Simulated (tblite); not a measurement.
# IPEA1-xTB run of CH6BFSi (SMILES B[SiH2]CF)

Aim: the vertical ionisation energy of CH6BFSi at IPEA1-xTB, from 2 runs. 

Program for the calculation: tblite 0.8.0.

35 further runs of the same task are left out: 35 set aside as unsound or not needed.

### 1 The molecule

CH6BFSi: 10 atoms, total charge 0, spin state singlet. SMILES: `B[SiH2]CF`. The coordinates come from a GFN2-xTB relaxation. This is one conformer, not always the lowest.

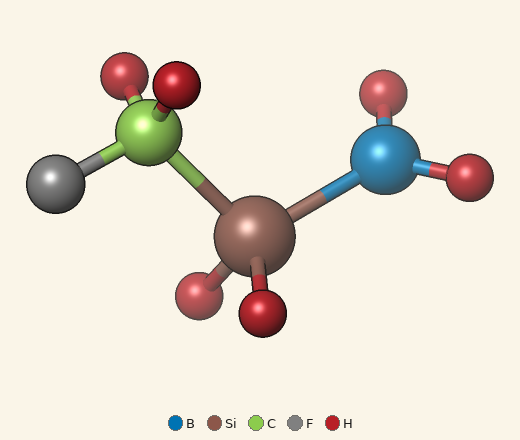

The structure, seen from a chosen angle (boron blue, silicon brown, carbon green, fluorine grey, hydrogen red).

### 2 Energy and forces at IPEA1-xTB

Input file run.py:

```python
"""IPEA1-xTB energy and gradient with ASE"""
import json
import numpy as np
from ase import Atoms
from tblite.ase import TBLite
from ase.units import Hartree
from ase.units import Debye

system = Atoms(
    symbols=["B", "Si", "C", "F", "H", "H", "H", "H", "H", "H"],
    positions=[
        [-1.700870, 0.679850, -0.283060],
        [-0.230640, -0.605660, -0.408180],
        [1.308290, 0.098620, 0.528370],
        [2.366770, -0.782050, 0.450580],
        [-2.211690, 1.127390, -1.234770],
        [-2.120060, 1.033080, 0.750980],
        [0.293340, -0.939210, -1.742930],
        [-0.486310, -1.904760, 0.238930],
        [1.666140, 1.042360, 0.106110],
        [1.115040, 0.250380, 1.593970],
    ],
)
start = system.get_positions()

system.calc = TBLite(method="IPEA1-xTB", accuracy=0.1, spin_polarization=1.0)
print(f"Potential energy: {system.get_potential_energy() / Hartree:.6f} Eh")
print(f"Dipole: {np.linalg.norm(system.get_dipole_moment()) / Debye:.4f} D")
print("Charges:", np.round(system.get_charges(), 4))
print("Forces (eV/angstrom):")
for a, F in zip(system, system.get_forces()):
    print(f"{a.symbol:<2} {F[0]:11.6f} {F[1]:11.6f} {F[2]:11.6f}")
json.dump(dict(energy=system.get_potential_energy(), forces=system.get_forces().tolist(), dipole=system.get_dipole_moment().tolist(), charges=system.get_charges().tolist(),
               symbols=system.get_chemical_symbols(), start=start.tolist(), final=system.positions.tolist()), open("results.json", "w"))
```

The run is started by

```sh
$ python run.py
```

What it wrote:

```text
------------------------------------------------------------
  cycle        total energy    energy error   density error
------------------------------------------------------------
      1     -14.58474791502  -1.4731960E+01   2.9763092E-01
      2     -14.62929153917  -4.4543624E-02   1.8466352E-01
      3     -14.62033477630   8.9567629E-03   3.4856576E-02
      4     -14.62913722934  -8.8024530E-03   1.7556885E-02
      5     -14.63186099300  -2.7237637E-03   2.3952037E-03
      6     -14.63187401470  -1.3021697E-05   1.2639179E-03
      7     -14.63187802836  -4.0136583E-06   3.1419030E-04
      8     -14.63187819126  -1.6290605E-07   7.1834801E-05
      9     -14.63187821063  -1.9370177E-08   1.8545609E-05
     10     -14.63187821093  -2.9831604E-10   2.4799560E-06
     11     -14.63187821098  -4.5618620E-11   6.8927830E-07
------------------------------------------------------------

 total:                                   0.024 sec
Potential energy: -14.631878 Eh
Dipole: 3.2225 D
Charges: [-0.0455  0.1429  0.0329 -0.1936  0.0112  0.0105 -0.0472 -0.0379  0.0633
  0.0633]
Forces (eV/angstrom):
B     0.228457   -0.475774   -0.110780
Si    1.204874   -1.575420   -0.278848
C    -0.665635    0.224588   -0.135986
F     0.166807   -0.480318   -0.224210
H    -0.530669    0.586013   -0.523477
H    -0.415577    0.408699    0.615030
H    -0.317060    0.128111    0.600894
H     0.059775    0.682134   -0.341100
H     0.150625    0.253734    0.176472
H     0.118404    0.248233    0.222006
```

Run time: 0.48 s. Hardware: 1 thread of Intel Xeon at 2.50GHz (Skylake/Cascade Lake), shared host.

### 3 The doublet cation, same level

Input file calc.py:

```python
import json
import numpy as np
from ase import Atoms
from tblite.ase import TBLite
from ase.units import Hartree
from ase.units import Debye

atoms = Atoms(
    symbols=["B", "Si", "C", "F", "H", "H", "H", "H", "H", "H"],
    positions=[
        [-1.700870, 0.679850, -0.283060],
        [-0.230640, -0.605660, -0.408180],
        [1.308290, 0.098620, 0.528370],
        [2.366770, -0.782050, 0.450580],
        [-2.211690, 1.127390, -1.234770],
        [-2.120060, 1.033080, 0.750980],
        [0.293340, -0.939210, -1.742930],
        [-0.486310, -1.904760, 0.238930],
        [1.666140, 1.042360, 0.106110],
        [1.115040, 0.250380, 1.593970],
    ],
)
start = atoms.get_positions()

atoms.calc = TBLite(
    method="IPEA1-xTB",
    charge=1,
    multiplicity=2,
    accuracy=0.1,
    spin_polarization=1.0,
    verbosity=0,
)
print(f"E: {atoms.get_potential_energy() / Hartree:.6f} Eh")
print(f"Dipole: {np.linalg.norm(atoms.get_dipole_moment()) / Debye:.4f} D")
for a, q in zip(atoms, atoms.get_charges()):
    print(f"{a.symbol}{a.index + 1} {q:+.4f}")
print("Forces (eV/angstrom):")
for a, F in zip(atoms, atoms.get_forces()):
    print(f"{a.symbol:<2} {F[0]:11.6f} {F[1]:11.6f} {F[2]:11.6f}")
json.dump(dict(energy=atoms.get_potential_energy(), forces=atoms.get_forces().tolist(), dipole=atoms.get_dipole_moment().tolist(), charges=atoms.get_charges().tolist(),
               symbols=atoms.get_chemical_symbols(), start=start.tolist(), final=atoms.positions.tolist()), open("results.json", "w"))
```

The run is started by

```sh
$ python calc.py
```

What it wrote:

```text
E: -14.090229 Eh
Dipole: 2.7249 D
B1 +0.0626
Si2 +0.4060
C3 +0.0982
F4 -0.0672
H5 +0.0911
H6 +0.0767
H7 +0.0146
H8 +0.0246
H9 +0.1454
H10 +0.1479
Forces (eV/angstrom):
B    -0.182866    0.435787    0.331954
Si    0.921537   -2.359953   -0.864850
C     2.304494    0.414458    0.822389
F    -1.699476    0.475801   -0.363760
H    -0.323609    0.212676   -0.811447
H    -0.272581    0.183610    0.796596
H    -0.112176    0.147697    0.471606
H    -0.163818    0.521101   -0.245016
H    -0.122390    0.114185   -0.273307
H    -0.349115   -0.145361    0.135835
```

Run time: 0.49 s. Hardware: 1 thread of Intel Xeon at 2.50GHz (Skylake/Cascade Lake), shared host.

### 4 What came out

At IPEA1-xTB:

| quantity | value |
| --- | --- |
| singlet CH6BFSi: total energy | -14.63188 Eh |
| singlet CH6BFSi: dipole moment | 3.22 D |
| singlet CH6BFSi: largest force on an atom | 2.003 eV/Å |
| doublet cation: total energy | -14.09023 Eh |
| doublet cation: largest force on an atom | 2.677 eV/Å |
| vertical ionisation energy (to the doublet cation) | 14.739 eV |

In words: The vertical ionisation energy comes to 14.74 eV (1422 kJ/mol). The largest force (singlet CH6BFSi) is 2.00 eV/Å: the shape isn't a stationary point for this species at this level. No empirical shift is applied, and without it xTB methods put this difference several eV too high. Mulliken charges (singlet CH6BFSi) run from -0.19 on F4 to +0.14 on Si2. Mulliken charges (doublet cation) run from -0.07 on F4 to +0.41 on Si2.
